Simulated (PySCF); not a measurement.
# CH3Cl (chloromethane) at FCI/STO-6G

Aim: the energy change on altering one bond length of CH3Cl (chloromethane) at FCI/STO-6G, from 2 runs. The job is set up through a Python script.

The results are computed with PySCF 2.14.0.

8 further runs of the same task are left out: 8 set aside as unsound or not needed.

### Step 1. The system as given

The species is CH3Cl (5 atoms), meant as a singlet with charge 0. As SMILES, `CCl`. Geometry: relaxed at PBE0-D4/def2-TZVP.

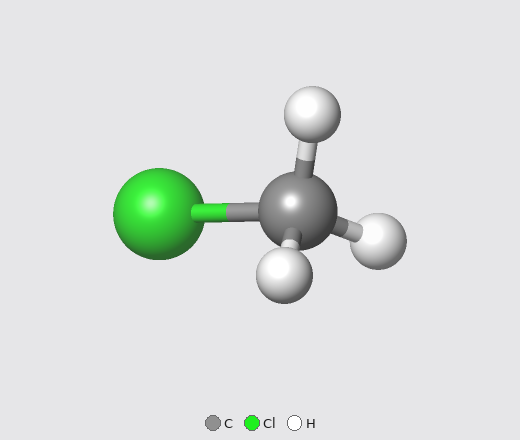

The structure, seen from a chosen angle (carbon grey, chlorine green, hydrogen white).

### Step 2. The energy at FCI/STO-6G

start.xyz

```xyz
5
CH3Cl
C     -0.120900     0.010000     0.051300
Cl     1.469400    -0.290800    -0.672500
H     -0.284800    -0.715400     0.844700
H     -0.880000    -0.097100    -0.720100
H     -0.133800     1.019700     0.455100
```

run.py

```python
from pyscf import gto, scf, mcscf
from pyscf import fci

mol = gto.Mole()
mol.atom = 'start.xyz'
mol.verbose = 4
mol.max_memory = 1860
mol.basis = 'sto-6g'
mol.build()

hf = scf.RHF(mol)
hf.conv_tol = 1e-10
hf.kernel()
if not hf.converged:
    hf = hf.newton().run(hf.mo_coeff, hf.mo_occ)

cas = mcscf.CASCI(hf, hf.mo_coeff.shape[-1] - 6, (mol.nelec[0] - 6, mol.nelec[1] - 6))  # full CI above the frozen core
cas.fcisolver = fci.direct_spin0.FCI(mol)  # even spin states alone
cas.kernel()
print('<S^2> = %.4f' % cas.fcisolver.spin_square(cas.ci, cas.ncas, cas.nelecas)[0])
e_final = cas.e_tot
print('E(%s) = %.9f' % ('FCI', e_final))
```

Command:

```console
$ OMP_NUM_THREADS=1 python run.py
```

Standard output:

```text
PySCF version 2.14.0

[INPUT] num. atoms = 5
[INPUT] num. electrons = 26
[INPUT] charge = 0
[INPUT] spin (= nelec alpha-beta = 2S) = 0
[INPUT] symmetry False subgroup None
[INPUT] Mole.unit = angstrom
[INPUT] Symbol           X                Y                Z      unit          X                Y                Z       unit  Magmom
[INPUT]  1 C     -0.120900000000   0.010000000000   0.051300000000 AA   -0.228467888460   0.018897261246   0.096942950190 Bohr   0.0
[INPUT]  2 Cl     1.469400000000  -0.290800000000  -0.672500000000 AA    2.776763567436  -0.549532357024  -1.270840818770 Bohr   0.0
[INPUT]  3 H     -0.284800000000  -0.715400000000   0.844700000000 AA   -0.538194000276  -1.351910069514   1.596251657420 Bohr   0.0
[INPUT]  4 H     -0.880000000000  -0.097100000000  -0.720100000000 AA   -1.662958989617  -0.183492406695  -1.360791782299 Bohr   0.0
[INPUT]  5 H     -0.133800000000   1.019700000000   0.455100000000 AA   -0.252845355467   1.926953729219   0.860014359290 Bohr   0.0

nuclear repulsion = 51.538287178025
number of shells = 11
number of NR pGTOs = 102
number of NR cGTOs = 17
basis = sto-6g
ecp = {}

******** <class 'pyscf.scf.hf.RHF'> ********
method = RHF
initial guess = minao
damping factor = 0
level_shift factor = 0
DIIS = <class 'pyscf.scf.diis.CDIIS'>
diis_start_cycle = 1
diis_space = 8
diis_damp = 0
SCF conv_tol = 1e-10
SCF conv_tol_grad = None
SCF max_cycles = 50
direct_scf = True
direct_scf_tol = 1e-13
Set gradient conv threshold to 1e-05
Initial guess from minao.
init E= -497.265403534111
  HOMO = -0.373241296753867  LUMO = 0.224724630514523  gap/eV = 16.27148
cycle= 1 E= -497.475476897979  delta_E= -0.21  |g|= 0.259  |ddm|=  2.4
  HOMO = -0.347831646664092  LUMO = 0.336590750366851  gap/eV = 18.62408
cycle= 2 E= -497.508101526132  delta_E= -0.0326  |g|= 0.0814  |ddm|= 0.558
  HOMO = -0.373399668654554  LUMO = 0.379150541971564  gap/eV = 20.47793
cycle= 3 E= -497.510184156811  delta_E= -0.00208  |g|= 0.0162  |ddm|= 0.106
  HOMO = -0.385163463325829  LUMO = 0.372677504550787  gap/eV = 20.62190
cycle= 4 E= -497.51035309596  delta_E= -0.000169  |g|= 0.00102  |ddm|= 0.0435
  HOMO = -0.385177505338113  LUMO = 0.372245184819881  gap/eV = 20.61052
cycle= 5 E= -497.510353705052  delta_E= -6.09e-07  |g|= 0.000118  |ddm|= 0.00265
  HOMO = -0.385185691792911  LUMO = 0.372323481192695  gap/eV = 20.61287
cycle= 6 E= -497.510353713716  delta_E= -8.66e-09  |g|= 1.11e-05  |ddm|= 0.000341
  HOMO = -0.385189129159369  LUMO = 0.372312473796882  gap/eV = 20.61267
cycle= 7 E= -497.510353713782  delta_E= -6.54e-11  |g|= 8.61e-07  |ddm|= 2.47e-05
  HOMO = -0.385189574099818  LUMO = 0.372313844050203  gap/eV = 20.61272
Extra cycle  E= -497.510353713781  delta_E= 7.96e-13  |g|= 2.56e-07  |ddm|= 1.75e-06
converged SCF energy = -497.510353713781

******** <class 'pyscf.mcscf.casci.CASCI'> ********
CAS (7e+7e, 11o), ncore = 6, nvir = 0
natorb = False
canonicalization = True
sorting_mo_energy = False
******** <class 'pyscf.fci.direct_spin0.FCISolver'> ********
max. cycles = 100
conv_tol = 1e-10
davidson only = False
linear dependence = 1e-14
level shift = 0.001
max iter space = 12
nroots = 1
pspace_size = 400
spin = None
Density matrix diagonal elements [1.99196862 1.98843257 1.9775679  1.97756367 1.96745849 1.9964162
 1.99641453 0.03629025 0.02347365 0.02346741 0.0209467 ]
CASCI converged
CASCI E = -497.596656467676  E(CI) = -41.6207728622286  S^2 = 0.0000000
<S^2> = 0.0000
E(FCI) = -497.596656468
```

It took 2.4 s on 1 thread of Arm Neoverse N1, shared host; peak memory 0.14 GiB.

### Step 3. The distorted shape, same level

start.xyz

```xyz
5

C      0.010218     0.590311    -0.583410
Cl     1.600518     0.289511    -1.307210
H     -0.284800    -0.715400     0.844700
H     -0.748882     0.483211    -1.354810
H     -0.002682     1.600011    -0.179610
```

calc.py

```python
from pyscf import gto, mcscf
from pyscf import fci

mol = gto.M(
    atom='start.xyz',
    max_memory=1860,
    basis='sto-6g',
    verbose=3,
)

mf = mol.RHF()
mf.conv_tol = 1e-10
mf.kernel()
if not mf.converged:
    mf = mf.newton().run(mf.mo_coeff, mf.mo_occ)

cas = mcscf.CASCI(mf, mf.mo_coeff.shape[-1] - 6, (mol.nelec[0] - 6, mol.nelec[1] - 6))  # full CI above the frozen core
cas.fcisolver = fci.direct_spin0.FCI(mol)  # even spin states alone
cas.kernel()
print('<S^2> = %.4f' % cas.fcisolver.spin_square(cas.ci, cas.ncas, cas.nelecas)[0])
energy = cas.e_tot
print('Final energy', energy)
```

Command:

```console
$ OMP_NUM_THREADS=1 python calc.py
```

Standard output:

```text
converged SCF energy = -497.294235883204
CASCI E = -497.454064649198  E(CI) = -40.0858234147215  S^2 = 0.0000000
<S^2> = 0.0000
Final energy -497.45406464919785
```

Run time: 2.7 s. Hardware: 1 thread of Arm Neoverse N1, shared host; peak memory 0.14 GiB.

### Step 4. Results

At FCI/STO-6G, 6 core orbitals frozen:

```
                                                         quantity          value
                                        first shape: total energy  -497.59666 Eh
                first shape: dipole moment (Hartree–Fock density)         2.26 D
                 first shape: HOMO energy (Hartree–Fock orbitals)      -10.48 eV
                 first shape: LUMO energy (Hartree–Fock orbitals)       10.13 eV
               first shape: HOMO–LUMO gap (Hartree–Fock orbitals)       20.61 eV
         first shape: correlation energy (6 core orbitals frozen)      -86.3 mEh
                                    distorted shape: total energy  -497.45406 Eh
            distorted shape: dipole moment (Hartree–Fock density)         2.10 D
             distorted shape: HOMO energy (Hartree–Fock orbitals)       -8.66 eV
             distorted shape: LUMO energy (Hartree–Fock orbitals)        4.55 eV
           distorted shape: HOMO–LUMO gap (Hartree–Fock orbitals)       13.21 eV
     distorted shape: correlation energy (6 core orbitals frozen)     -159.8 mEh
energy change with the C1–H3 bond stretched from 1.087 to 1.957 Å       3.880 eV
```

With the C1–H3 bond stretched from 1.087 to 1.957 Å the energy rises by 3.88 eV (89 kcal/mol). The first shape isn't relaxed at this level, so the change isn't measured from a minimum. The minimal basis adds a large error of its own. Mulliken charges (first shape) of the mean-field density run from -0.16 on Cl2 to +0.10 on H3.
